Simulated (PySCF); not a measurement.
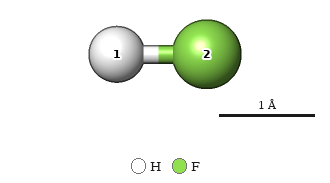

*The input geometry (ball-and-stick view, seen at a tilt; atoms are numbered from 1 in the order of the input).*

Bond lengths as drawn: F–H 0.95 Å.

**HF: geometry relaxation**

The run: geometry relaxation of HF. Method and program: RKS PBE0-D4/def2-TZVP, density fitting (PySCF 2.14.0).

What the program printed:
```
relax step 1: E = -2731.783262 eV, largest force component 1.3146 eV/A
relax step 2: E = -2731.802249 eV, largest force component 0.3995 eV/A
relax step 3: E = -2731.803847 eV, largest force component 0.0389 eV/A
relax step 4: E = -2731.803863 eV, largest force component 0.0010 eV/A
```

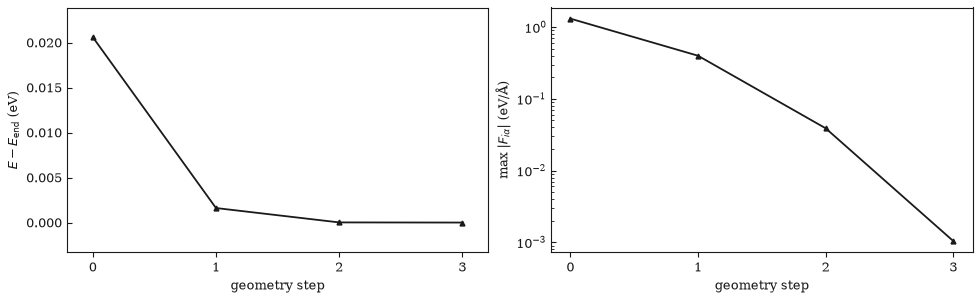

*Progress of the relaxation, step by step (the first geometry is step 0 here and step 1 in the log).*

The largest moves after the best rigid fit, 0.013 Å, are those of H1 and F2. By element the largest moves are H 0.013 Å, F 0.013 Å. Among the contacts that change: H1–F2 0.947 → 0.920 Å. After 3 geometry steps the energy has fallen by 0.021 eV. The largest force component goes from 1.3 to 0.001 eV/Å. (Atoms are counted from 1 in the order of the input.)

```
Total energy -2731.803863 eV, <S^2> 0.0000
```

Trajectory as extended XYZ (Å, eV, eV/Å), 4 frames, from step=1 to step=4:
```
2
Properties=species:S:1:pos:R:3:forces:R:3 step=1 energy=-2731.78326
H     0.0997   -1.7522   -0.1291   -0.5195  -1.3146  -0.4485
F    -0.2320   -2.5916   -0.4155    0.5196   1.3145   0.4484
2
Properties=species:S:1:pos:R:3:forces:R:3 step=2 energy=-2731.80225
H     0.0941   -1.7674   -0.1346    0.1578   0.3995   0.1363
F    -0.2256   -2.5766   -0.4107   -0.1577  -0.3995  -0.1364
2
Properties=species:S:1:pos:R:3:forces:R:3 step=3 energy=-2731.80385
H     0.0959   -1.7640   -0.1337   -0.0153  -0.0389  -0.0133
F    -0.2265   -2.5802   -0.4122    0.0154   0.0388   0.0132
2
Properties=species:S:1:pos:R:3:forces:R:3 step=4 energy=-2731.80386
H     0.0962   -1.7646   -0.1342   -0.0004  -0.0010  -0.0004
F    -0.2258   -2.5802   -0.4125    0.0005   0.0010   0.0003
```

The run was set up as follows.

Input:
```python
import json, numpy as np
from pyscf import gto, scf, dft, mp, cc
EV, BOHR = 27.211386245988, 0.529177210903
mol = gto.M(atom="""
H 0.099709 -1.752168 -0.129125
F -0.232017 -2.591591 -0.415506
""", basis="def2-tzvp", charge=0, spin=0, max_memory=8670, verbose=0)
def mean_field(mol, dm=None):
    mf = dft.RKS(mol, xc="pbe0").density_fit()
    mf.conv_tol = 1e-9; mf.grids.level = 4
    mf.kernel(dm0=dm)
    if not mf.converged: mf = mf.newton().run(mf.mo_coeff, mf.mo_occ)
    assert mf.converged
    return mf
def d4(mol):
    from pyscf.dispersion.dftd4 import DFTD4Dispersion
    real = gto.M(atom=[(mol.atom_pure_symbol(i), mol.atom_coord(i)) for i in range(2)], unit='B', charge=mol.charge, spin=None, basis='def2-svp', verbose=0)
    r = DFTD4Dispersion(real, xc="pbe0", atm=True).get_dispersion(grad=True); return r["energy"], r["gradient"]
def energy_and_gradient(mol, dm=None):
    mf = mean_field(mol, dm); e, g = d4(mol)
    return mf, (mf.e_tot + e) * EV, (mf.nuc_grad_method().kernel()[:2] + g) * EV / BOHR
out = {}
# rational-function steps on a BFGS-updated Hessian; the first Hessian (eV/A^2) comes from GFN2-xTB
H = np.load("h0.npy"); x = mol.atom_coords(unit="A").ravel(); dm = old = None; trust = 0.2; steps = []
for it in range(90):
    mol.set_geom_(x.reshape(-1, 3), unit="A"); mf, e, g = energy_and_gradient(mol, dm); g = g.ravel(); dm = mf.make_rdm1()
    print(f"relax step {it + 1}: E = {e:.6f} eV, largest force component {abs(g).max():.4f} eV/A", flush=True); steps.append([e, x.reshape(-1, 3).tolist(), (-g).reshape(-1, 3).tolist()])
    if abs(g).max() < 0.008: out['converged'] = True; break
    if old is not None:
        s, z = x - old[0], g - old[1]
        if s @ z > 1e-8: H = H + np.outer(z, z) / (s @ z) - np.outer(H @ s, H @ s) / (s @ H @ s)
        trust = max(0.03, trust / 2) if e > old[2] + 1e-4 else min(0.35, trust * 1.3)
    w, V = np.linalg.eigh(H); w = np.maximum(abs(w), 0.08); f = V.T @ g; M = np.diag(np.append(w, 0.0)); M[-1, :-1] = M[:-1, -1] = f
    dx = V @ (-f / (w - np.linalg.eigvalsh(M)[0])); big = np.linalg.norm(dx.reshape(-1, 3), axis=1).max(); dx *= min(1, trust / big)
    old = (x, g, e); x = x + dx
out.update(energy=e, forces=steps[-1][2], positions=steps[-1][1], steps=steps)
out['s2'] = mf.spin_square()[0]; out['nelec'] = mol.nelec
print(f"Total energy {out['energy']:.6f} eV, <S^2> {out['s2']:.4f}")
json.dump(out, open("out.json", "w"), default=float)
```

Launch command:
```bash
OMP_NUM_THREADS=4 python run.py
```

Results in brief:

- outcome: converged
- total energy: −2731.8039 eV
- largest force (length of the vector) at the end: 0.001 eV/Å
- hardware: 4 threads of Arm Neoverse V2, 23 GiB of memory available, shared host
- wall time: 1.8 s (CPU time 3.8 s)
- peak memory: 0.31 GiB
